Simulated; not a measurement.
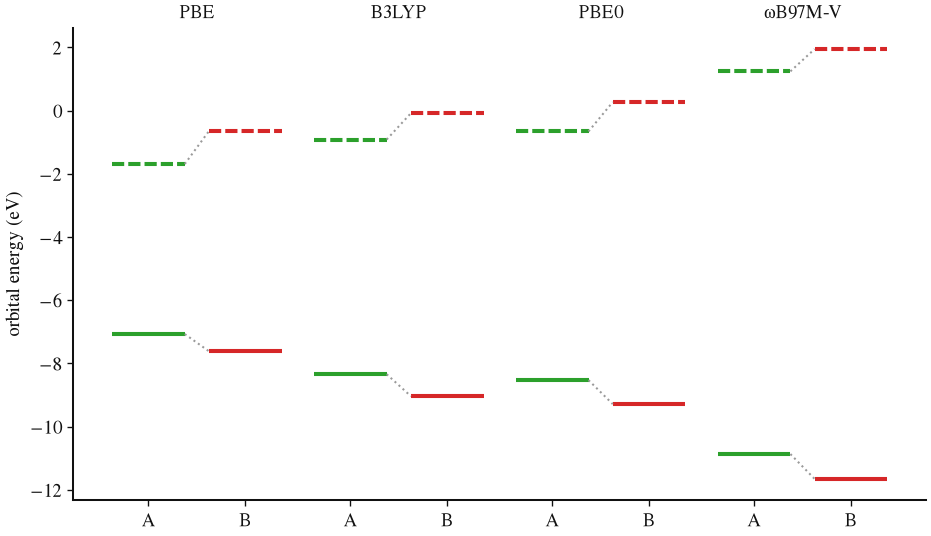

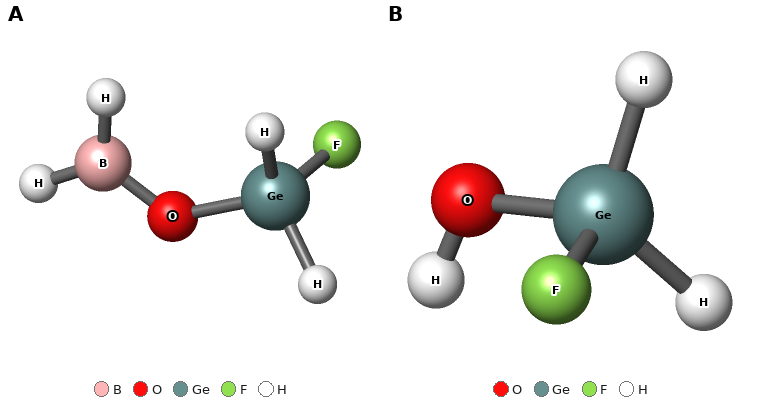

One change: A, BGeH₄OF (SMILES B[O][GeH2][F]), becomes B, GeH₃OF (SMILES [OH][GeH2][F]). BH₂ on O is replaced by H. HOMO (solid) and LUMO (dashed) computed in def2-TZVPP at PBE0-D4/def2-TZVP geometries, both minima by their frequencies, gas phase. Empty levels above zero depend strongly on the basis.

What does the change do to HOMO and LUMO?

Answer. PBE: the HOMO falls by 0.55 eV, the LUMO rises by 1.04 eV, and the separation goes from 5.38 to 6.97 eV. B3LYP: the HOMO falls by 0.70 eV, the LUMO rises by 0.83 eV, and the separation goes from 7.43 to 8.96 eV. PBE0: the HOMO falls by 0.76 eV, the LUMO rises by 0.93 eV, and the separation goes from 7.87 to 9.56 eV. ωB97M-V: the HOMO falls by 0.79 eV, the LUMO rises by 0.71 eV, and the separation goes from 12.11 to 13.60 eV.

Do the functionals agree on the effect?

Answer. They agree on the direction for both levels; the HOMO shift lies between −0.79 and −0.55 eV and the LUMO shift between 0.71 and 1.04 eV, while the separations themselves differ by up to 6.7 eV between functionals.

Caveats: one conformer of each flexible molecule.
